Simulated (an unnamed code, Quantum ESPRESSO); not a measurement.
# GaN (P6_3mc): Raman and infrared activity, part 2 of 4

Aim: Raman and infrared lines of GaN (P6_3mc).

Quantum ESPRESSO 8.0 development, patched; DFT LDA, scalar-relativistic, plane waves, PseudoDojo norm-conserving pseudopotentials.

So far. Step 2 (A first look): A gap of 2.0 eV opens on this mesh, so the crystal is taken as an insulator; the start stands at -4.7 GPa. Step 4 (Ground state): The cell stands at -0.0047 GPa, close enough for phonons. The relaxed cell has a = 3.150, c = 5.136 Å (conventional setting).

The database entry behind the starting cell differs from later determinations by our own check (about 0.3 % short, ideal inner coordinate), so it need not match the best structure at ambient conditions.

### Step 5. Zone-centre response

At q = 0 one unit cell holds all displacements; symmetry groups them into irreducible representations that are solved one by one. The response to a field gives ε∞ and the Born charges, which polar modes need. Third-order response adds the Raman tensors.

Input file ph.in:

```
phonons
&INPUTPH
  prefix = 'x'
  outdir = './tmp'
  fildyn = 'g.dyn'
  tr2_ph = 1.0d-18
  epsil  = .true.
  lraman = .true.
  elop   = .true.
/
0.000000000000 0.000000000000 0.000000000000
```

On the command line:

```bash
$ OMP_NUM_THREADS=1 mpirun -n 16 ph.x -nk 16 -in ph.in > ph.out
```

The program printed:

```text
[banners, grids, parts of the stress and lines that vanish by symmetry left out]
[banner, memory and clock lines left out]
Program PHONON v.8.0dev

[...]
(   1q-points):
[...]
Exchange-correlation= PW
                           (   1   4   0   0   0   0   0)
[...]
kinetic-energy cut-off    =      84.0000  Ry
     charge density cut-off    =     336.0000  Ry
     convergence threshold     =      1.0E-18
[...]
Exchange-correlation= PW
                           (   1   4   0   0   0   0   0)
[...]
q = (   0.0000000   0.0000000   0.0000000 )
     13 Sym.Ops. (with q -> -q+G )
     G cutoff =  301.6068  (  30999 G-vectors)     FFT grid: ( 36, 36, 60)
     number of k points=    76
[...]
Mode symmetry, C_6v (6mm)  point group:
[...]
Dielectric constant
[...]
End of electric fields calculation
          Dielectric constant in cartesian axis
          (       5.630198761      -0.000000000       0.000000000 )
          (      -0.000000000       5.630198761       0.000000000 )
          (       0.000000000       0.000000000       5.815674229 )
          Effective charges (d Force / dE) in cartesian axis without acoustic sum rule applied (asr)
           atom    1  Ga    Mean Z*:        2.64535
      Ex  (        2.60056        0.00000        0.00000 )
      Ey  (        0.00000        2.60056        0.00000 )
      Ez  (        0.00000        0.00000        2.73495 )
           atom    2  Ga    Mean Z*:        2.64535
      Ex  (        2.60056        0.00000        0.00000 )
      Ey  (        0.00000        2.60056        0.00000 )
      Ez  (        0.00000       -0.00000        2.73495 )
           atom    3  N     Mean Z*:       -2.64607
      Ex  (       -2.60103       -0.00000       -0.00000 )
      Ey  (        0.00000       -2.60103        0.00000 )
      Ez  (        0.00000        0.00000       -2.73615 )
           atom    4  N     Mean Z*:       -2.64607
      Ex  (       -2.60103       -0.00000        0.00000 )
      Ey  (        0.00000       -2.60103       -0.00000 )
      Ez  (        0.00000       -0.00000       -2.73615 )
          Effective charges Sum: Mean:       -0.00143
[...]
Effective charges (d Force / dE) in cartesian axis with asr applied:
           atom    1  Ga    Mean Z*:        2.64571
[...]
atom    2  Ga    Mean Z*:        2.64571
[...]
atom    3  N     Mean Z*:       -2.64571
[...]
atom    4  N     Mean Z*:       -2.64571
[...]
Dielectric constant from finite-differences
          (       5.630146634       0.000000000      -0.000000000 )
          (       0.000000000       5.630146634       0.000000000 )
          (      -0.000000000       0.000000000       5.815527069 )
[...]
(      -0.000000000      -0.000000000      -3.038941630 )
          (      -0.000000000      -0.000000000       0.000000000 )
          (      -3.038941630       0.000000000       0.000000000 )
          (      -0.000000000      -0.000000000       0.000000000 )
          (      -0.000000000       0.000000000      -3.038941630 )
          (       0.000000000      -3.038941630       0.000000000 )
          (      -3.038941630       0.000000000       0.000000000 )
          (       0.000000000      -3.038941630       0.000000000 )
[...]
(      -0.000000000       0.310370448      -0.140291646 )
          (       0.000000000      -0.140291646      -0.000000000 )
          (      -0.222336554       0.000000000       0.000000000 )
          (       0.000000000      -0.222336554       0.000000000 )
          (       0.000000000       0.000000000       0.374009426 )
[...]
Representation #   1 mode #   1
[...]
End of self-consistent calculation
     Convergence has been achieved
     Representation #   2 mode #   2
[...]
End of self-consistent calculation
     Convergence has been achieved
     Representation #   3 mode #   3
[...]
End of self-consistent calculation
     Convergence has been achieved
     Representation #   4 mode #   4
[...]
End of self-consistent calculation
     Convergence has been achieved
     Representation #   5 modes #   5   6
[...]
End of self-consistent calculation
     Convergence has been achieved
     Representation #   6 modes #   7   8
[...]
End of self-consistent calculation
     Convergence has been achieved
     Representation #   7 modes #   9  10
[...]
End of self-consistent calculation
     Convergence has been achieved
     Representation #   8 modes #  11  12
[...]
End of self-consistent calculation
     Convergence has been achieved
[...]
Dielectric constant in cartesian axis
          (       5.630198761      -0.000000000       0.000000000 )
          (      -0.000000000       5.630198761       0.000000000 )
          (       0.000000000       0.000000000       5.815674229 )
          Effective charges (d Force / dE) in cartesian axis without acoustic sum rule applied (asr)
           atom    1  Ga    Mean Z*:        2.64535
      Ex  (        2.60056        0.00000        0.00000 )
      Ey  (        0.00000        2.60056        0.00000 )
      Ez  (        0.00000        0.00000        2.73495 )
           atom    2  Ga    Mean Z*:        2.64535
      Ex  (        2.60056        0.00000        0.00000 )
      Ey  (        0.00000        2.60056        0.00000 )
      Ez  (        0.00000       -0.00000        2.73495 )
           atom    3  N     Mean Z*:       -2.64607
      Ex  (       -2.60103       -0.00000       -0.00000 )
      Ey  (        0.00000       -2.60103        0.00000 )
      Ez  (        0.00000        0.00000       -2.73615 )
           atom    4  N     Mean Z*:       -2.64607
      Ex  (       -2.60103       -0.00000        0.00000 )
      Ey  (        0.00000       -2.60103       -0.00000 )
      Ez  (        0.00000       -0.00000       -2.73615 )
          Effective charges Sum: Mean:       -0.00143
[...]
Effective charges (d Force / dE) in cartesian axis with asr applied:
           atom    1  Ga    Mean Z*:        2.64571
[...]
atom    2  Ga    Mean Z*:        2.64571
[...]
atom    3  N     Mean Z*:       -2.64571
[...]
atom    4  N     Mean Z*:       -2.64571
[...]
q = (    0.000000000   0.000000000   0.000000000 )
[...]
freq (    1) =       0.041937 [THz] =       1.398855 [cm-1]
     freq (    2) =       0.046639 [THz] =       1.555725 [cm-1]
     freq (    3) =       0.046639 [THz] =       1.555725 [cm-1]
     freq (    4) =       4.202963 [THz] =     140.195741 [cm-1]
     freq (    5) =       4.202963 [THz] =     140.195741 [cm-1]
     freq (    6) =      10.081634 [THz] =     336.287120 [cm-1]
     freq (    7) =      16.176295 [THz] =     539.583113 [cm-1]
     freq (    8) =      16.833791 [THz] =     561.514838 [cm-1]
     freq (    9) =      16.833791 [THz] =     561.514838 [cm-1]
     freq (   10) =      17.094808 [THz] =     570.221433 [cm-1]
     freq (   11) =      17.094808 [THz] =     570.221433 [cm-1]
     freq (   12) =      20.990352 [THz] =     700.162765 [cm-1]
[...]
Mode symmetry, C_6v (6mm)  point group:
     freq (   1-   1) =          1.4  [cm-1]   --> A_1             I+R
     freq (   2-   3) =          1.6  [cm-1]   --> E_1             I+R
     freq (   4-   5) =        140.2  [cm-1]   --> E_2             R
     freq (   6-   6) =        336.3  [cm-1]   --> B_1
     freq (   7-   7) =        539.6  [cm-1]   --> A_1             I+R
     freq (   8-   9) =        561.5  [cm-1]   --> E_1             I+R
     freq (  10-  11) =        570.2  [cm-1]   --> E_2             R
     freq (  12-  12) =        700.2  [cm-1]   --> B_1
```

Numbers from this step:

```
miss of the charge sum rule                                       : 0.002400 e
largest acoustic frequency at the zone centre before the sum rule : 1.56 cm⁻¹
highest optical zone-centre mode (no LO-TO term)                  : 700.2 cm⁻¹
lowest optical zone-centre mode                                   : 140.2 cm⁻¹
mean high-frequency dielectric constant                           : 5.692
largest Born charge in size (third of the trace)                  : 2.646 e
```

Born charge (rows field, columns displacement), before the sum rule (e), principal values of the symmetric part by kind of site:

```csv
atom,atoms with these values,low,middle,high,mean
Ga1,2,2.60,2.60,2.73,2.65
N3,2,-2.74,-2.60,-2.60,-2.65
```

In full for Ga1:

```
2.60 0.00 0.00
0.00 2.60 0.00
0.00 0.00 2.73
```

High-frequency dielectric tensor:

```
5.63 0.00 0.00
0.00 5.63 0.00
0.00 0.00 5.82
```

The acoustic modes at Γ come out as far as 1.6 cm⁻¹ from zero, where they should vanish, a small numerical error; the Born charges miss their sum rule by 0.0024 e, which is good.

### Step 6. Zone-centre analysis

A rigid shift of the crystal must cost nothing, but grids and finite bases break this; the acoustic sum rule is imposed before the matrix is diagonalised again. With Born charges the intensities follow, and the static dielectric tensor.

Input file dynmat.in:

```
&INPUT
  fildyn = 'g.dyn'
  asr    = 'crystal'
  fileig = 'dynmat.eig'
  lperm  = .true.
/
```

On the command line:

```bash
$ dynmat.x -in dynmat.in > dynmat.out
```

The program printed:

```text
[banner, memory and clock lines left out]
Program DYNMAT v.8.0dev

     Reading Dynamical Matrix from file g.dyn
     ...Force constants read
     ...epsilon and Z* read
     ...Raman cross sections read
     Acoustic Sum Rule: || Z*(ASR) - Z*(orig)|| =    1.376213E-03
     Acoustic Sum Rule: ||dyn(ASR) - dyn(orig)||=    1.419703E-05
     A direction for q was not specified:TO-LO splitting will be absent

     Polarizability (A^3 units)
     multiply by 0.390014 for Clausius-Mossotti correction (not under assume_isolated = 'mt')
        16.262626   -0.000000    0.000000
        -0.000000   16.262626    0.000000
         0.000000    0.000000   16.914070

     IR activities are in (D/A)^2/amu units
     Raman activities are in A^4/amu units
     multiply Raman by 0.023138 for Clausius-Mossotti correction (not under assume_isolated = 'mt')

# mode   [cm-1]    [THz]      IR          Raman   depol.fact
    1     -0.00   -0.0000    0.0000         0.0000    0.7490
    2     -0.00   -0.0000    0.0000         0.0000    0.0287
    3      0.00    0.0000    0.0000         0.0000    0.2523
    4    140.20    4.2030    0.0000         0.1794    0.7500
    5    140.20    4.2030    0.0000         0.1794    0.7500
    6    336.29   10.0816    0.0000         0.0000    0.7186
    7    539.59   16.1764   29.6039        19.0003    0.7369
    8    561.51   16.8337   26.7590         3.1182    0.7500
    9    561.51   16.8337   26.7590         3.1182    0.7500
   10    570.22   17.0948    0.0000        13.2953    0.7500
   11    570.22   17.0948    0.0000        13.2953    0.7500
   12    700.16   20.9904    0.0000         0.0000    0.7206

Electronic dielectric permittivity tensor (relative, adimensional)
         5.630199   -0.000000    0.000000
        -0.000000    5.630199    0.000000
         0.000000    0.000000    5.815674

 ... with zone-center polar mode contributions
         9.731314    0.000000   -0.000000
         0.000000    9.731314   -0.000000
        -0.000000   -0.000000   10.729064

)
[end of the log left out, with the tail of the file of modes that dynmat.x writes under the same name]
```

Read from the output:

```
mean static dielectric constant : 10.06
```

Unit eigenvectors of the mass-weighted matrix after the sum rule; no LO-TO term. The modes at Γ (shares of kinetic energy by element, %):

```csv
mode,frequency (cm⁻¹),symmetry,Ga %,N %
1,0.0,acoustic,83,17
2,0.0,acoustic,83,17
3,0.0,acoustic,83,17
4,140.2,E2,88,12
5,140.2,E2,88,12
6,336.3,B1,100,0
7,539.6,A1,17,83
8,561.5,E1,17,83
9,561.5,E1,17,83
10,570.2,E2,12,88
11,570.2,E2,12,88
12,700.2,B1,0,100
```

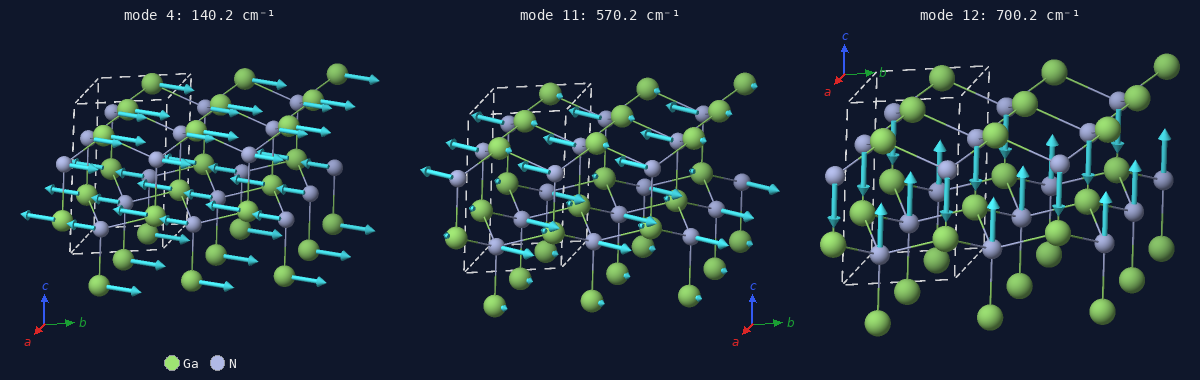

Displacement patterns of modes 4, 11 and 12 at Γ; arrows are exaggerated. 3×3×1 cells are drawn. Some periodic images of atoms are drawn too.

Degenerate modes summed, no LO-TO term. Infrared lines, with heights relative to the strongest:

```csv
position (cm⁻¹),lines merged,label,"IR intensity, relative"
140,2,E2,0.0
336,1,B1,0.0
540,1,A1,55
562,2,E1,100
570,2,E2,0.0
700,1,B1,0.0
```

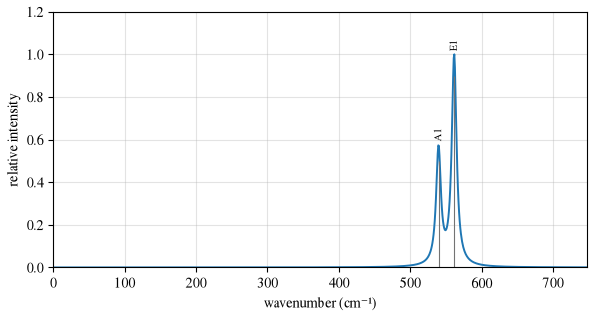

The infrared spectrum, broadened with Lorentzians of width 8 cm⁻¹; bars mark the lines.

Degenerate modes summed. Raman lines, with heights relative to the strongest:

```csv
position (cm⁻¹),lines merged,label,"Raman activity, relative"
140,2,E2,1.3
336,1,B1,0.0
540,1,A1,71
562,2,E1,23
570,2,E2,100
700,1,B1,0.0
```

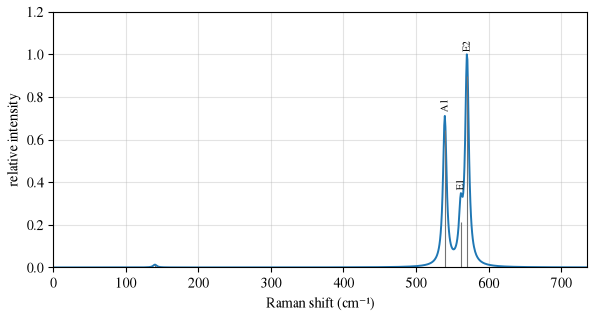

The Raman spectrum, broadened with Lorentzians of width 6 cm⁻¹; bars mark the lines.

Static dielectric tensor (ions relaxed, fixed cell):

```
 9.73  0.00  0.00
 0.00  9.73  0.00
 0.00  0.00 10.73
```

The rule moves no optical mode by more than 0.1 cm⁻¹.

### Step 7. Sum rules set otherwise (asr simple)

The rule can be imposed in more than one way; the choices should agree where the raw error is small.

Input file dynmat.in:

```
&INPUT
  fildyn = 'g.dyn'
  asr    = 'simple'
  fileig = 'dynmat.eig'
  lperm  = .true.
/
```

On the command line:

```bash
$ dynmat.x -in dynmat.in > dynmat.out
```

The program printed:

```text
[banner, memory and clock lines left out]
Program DYNMAT v.8.0dev

     Reading Dynamical Matrix from file g.dyn
     ...Force constants read
     ...epsilon and Z* read
     ...Raman cross sections read
     A direction for q was not specified:TO-LO splitting will be absent

     Polarizability (A^3 units)
     multiply by 0.390014 for Clausius-Mossotti correction (not under assume_isolated = 'mt')
        16.262626   -0.000000    0.000000
        -0.000000   16.262626    0.000000
         0.000000    0.000000   16.914070

     IR activities are in (D/A)^2/amu units
     Raman activities are in A^4/amu units
     multiply Raman by 0.023138 for Clausius-Mossotti correction (not under assume_isolated = 'mt')

# mode   [cm-1]    [THz]      IR          Raman   depol.fact
    1     -0.00   -0.0000    0.0000         0.0000    0.0306
    2     -0.00   -0.0000    0.0000         0.0000    0.2309
    3      0.00    0.0000    0.0000         0.0000    0.7364
    4    140.19    4.2027    0.0000         0.1794    0.7500
    5    140.19    4.2027    0.0000         0.1794    0.7500
    6    336.28   10.0815    0.0000         0.0000    0.5524
    7    539.58   16.1763   29.6039        19.0003    0.7369
    8    561.51   16.8336   26.7590         3.1182    0.7500
    9    561.51   16.8336   26.7590         3.1182    0.7500
   10    570.22   17.0946    0.0000        13.2953    0.7500
   11    570.22   17.0946    0.0000        13.2953    0.7500
   12    700.16   20.9903    0.0000         0.0000    0.7309

Electronic dielectric permittivity tensor (relative, adimensional)
         5.630199   -0.000000    0.000000
        -0.000000    5.630199    0.000000
         0.000000    0.000000    5.815674

 ... with zone-center polar mode contributions
         9.731370    0.000000    0.000000
         0.000000    9.731370   -0.000000
         0.000000   -0.000000   10.729123

[end of the log left out, with the tail of the file of modes that dynmat.x writes under the same name]
```

Zone-centre frequencies as printed; negative means imaginary. Modes:

```csv
mode,frequency (cm⁻¹)
1,0
2,0
3,0
4,140.2
5,140.2
6,336.3
7,539.6
8,561.5
9,561.5
10,570.2
11,570.2
12,700.2
```

Against the first rule no mode moves by more than 0.1 cm⁻¹.

### Step 8. Sum rules set otherwise: a sum rule for molecules or wires on a crystal

This rule also removes rotations, which suits molecules and not a crystal; it is tried to see the harm.

Input file dynmat.in:

```
&INPUT
  fildyn = 'g.dyn'
  asr    = 'zero-dim'
  fileig = 'dynmat.eig'
  lperm  = .true.
/
```

On the command line:

```bash
$ dynmat.x -in dynmat.in > dynmat.out
```

The program printed:

```text
[banner, memory and clock lines left out]
Program DYNMAT v.8.0dev

     Reading Dynamical Matrix from file g.dyn
     ...Force constants read
     ...epsilon and Z* read
     ...Raman cross sections read
     Warning: this looks like a crystal, not a molecule in a box: use asr = 'crystal'
     Acoustic Sum Rule: || Z*(ASR) - Z*(orig)|| =    1.376213E-03
     Acoustic Sum Rule: ||dyn(ASR) - dyn(orig)||=    9.416322E-01
     Message from routine dynmat:
     WARNING: the charges keep any dipole. Ignore the strengths of the modes set to zero; with q typed a rigid rotation may get a frequency
     A direction for q was not specified:TO-LO splitting will be absent

     Polarizability (A^3 units)
     multiply by 0.390014 for Clausius-Mossotti correction (not under assume_isolated = 'mt')
        16.262626   -0.000000    0.000000
        -0.000000   16.262626    0.000000
         0.000000    0.000000   16.914070

     IR activities are in (D/A)^2/amu units
     Raman activities are in A^4/amu units
     multiply Raman by 0.023138 for Clausius-Mossotti correction (not under assume_isolated = 'mt')

# mode   [cm-1]    [THz]      IR          Raman   depol.fact
    1     -0.00   -0.0000   15.2626         3.2289    0.7500
    2     -0.00   -0.0000   12.0754         2.6466    0.7500
    3     -0.00   -0.0000    0.2483         4.8338    0.7500
    4     -0.00   -0.0000    0.0647         0.0291    0.7493
    5      0.00    0.0000    0.1576         0.0718    0.7496
    6      0.00    0.0000    3.5998         0.6931    0.7500
    7    162.12    4.8602    1.6038         2.3415    0.7500
    8    194.35    5.8265    0.0000         8.4153    0.7500
    9    382.34   11.4622    3.6917         3.1863    0.7500
   10    539.59   16.1764   29.6039        19.0003    0.7369
   11    564.94   16.9363   16.2152         7.1277    0.7500
   12    688.57   20.6427    0.5990         0.6119    0.7500

Electronic dielectric permittivity tensor (relative, adimensional)
         5.630199   -0.000000    0.000000
        -0.000000    5.630199    0.000000
         0.000000    0.000000    5.815674

 ... with zone-center polar mode contributions
        10.644150   -2.894806   -0.000000
        -2.894806    7.301516    0.000000
        -0.000000    0.000000   10.729064

[end of the log left out, with the tail of the file of modes that dynmat.x writes under the same name]
```

The run ended normally, but on settings that are not sound.

The fault: a sum rule for molecules or wires on a crystal; 3 optical modes are projected out to zero frequency, as if they were rotations, and the static dielectric tensor is spoilt.

For a crystal the rule has to be 'simple' or 'crystal'.

Zone-centre frequencies as printed; negative means imaginary. Modes:

```csv
mode,frequency (cm⁻¹)
1,0
2,0
3,0
4,0
5,0
6,0
7,162.1
8,194.3
9,382.3
10,539.6
11,564.9
12,688.6
```

### Step 9. The LO-TO splitting (1 0 0)

A longitudinal polar mode sets up a macroscopic field that stiffens it; the term hangs on the direction from which q goes to zero.

Input file dynmat.in:

```
&INPUT
  fildyn = 'g.dyn'
  asr    = 'crystal'
  fileig = 'dynmat.eig'
  q(1)   = 1.0
  q(2)   = 0.0
  q(3)   = 0.0
/
```

On the command line:

```bash
$ dynmat.x -in dynmat.in > dynmat.out
```

The program printed:

```text
[banner, memory and clock lines left out]
Program DYNMAT v.8.0dev

     Reading Dynamical Matrix from file g.dyn
     ...Force constants read
     ...epsilon and Z* read
     ...Raman cross sections read
     Acoustic Sum Rule: || Z*(ASR) - Z*(orig)|| =    1.376213E-03
     Acoustic Sum Rule: ||dyn(ASR) - dyn(orig)||=    1.419703E-05

     Polarizability (A^3 units)
     multiply by 0.390014 for Clausius-Mossotti correction (not under assume_isolated = 'mt')
        16.262626   -0.000000    0.000000
        -0.000000   16.262626    0.000000
         0.000000    0.000000   16.914070

     IR activities are in (D/A)^2/amu units
     Raman activities are in A^4/amu units
     multiply Raman by 0.023138 for Clausius-Mossotti correction (not under assume_isolated = 'mt')

# mode   [cm-1]    [THz]      IR          Raman   depol.fact
    1      0.00    0.0000    0.0000         0.0000    0.7497
    2      0.00    0.0000    0.0000         0.0000    0.0166
    3      0.00    0.0000    0.0000         0.0000    0.6952
    4    140.20    4.2030    0.0000         0.1794    0.7500
    5    140.20    4.2030    0.0000         0.1794    0.7500
    6    336.29   10.0816    0.0000         0.0000    0.7230
    7    539.59   16.1764   29.6039        19.0003    0.7369
    8    561.51   16.8337   26.7590         3.1182    0.7500
    9    570.22   17.0948    0.0000        13.2953    0.7500
   10    570.22   17.0948    0.0000        13.2953    0.7500
   11    700.16   20.9904    0.0000         0.0000    0.7331
   12    738.22   22.1312   26.7590         3.1182    0.7500

[end of the log left out, with the tail of the file of modes that dynmat.x writes under the same name]
```

Read from the output:

```yaml
highest_mode_moved_by_the_lo_to_term: 738.2 cm⁻¹
```

Zone-centre frequencies as printed; negative means imaginary. Modes:

```csv
mode,frequency (cm⁻¹)
1,0
2,0
3,0
4,140.2
5,140.2
6,336.3
7,539.6
8,561.5
9,570.2
10,570.2
11,700.2
12,738.2
```

The field moves one mode, from 562 to 738 cm⁻¹; the others stay.

(Part 2 of 4 ends here.)

[Host names and launcher messages were left out of these logs when they were recorded.]

[Logs are printed without paths, hosts, clocks, repeated set-up lines and the standing remarks that a program may print on its own settings, such as how far it seeks lower states.]

[Hosts, paths, dates, database ids (printed as entryN), source tags and the programs' standing remarks are cut or masked in the printed files.]
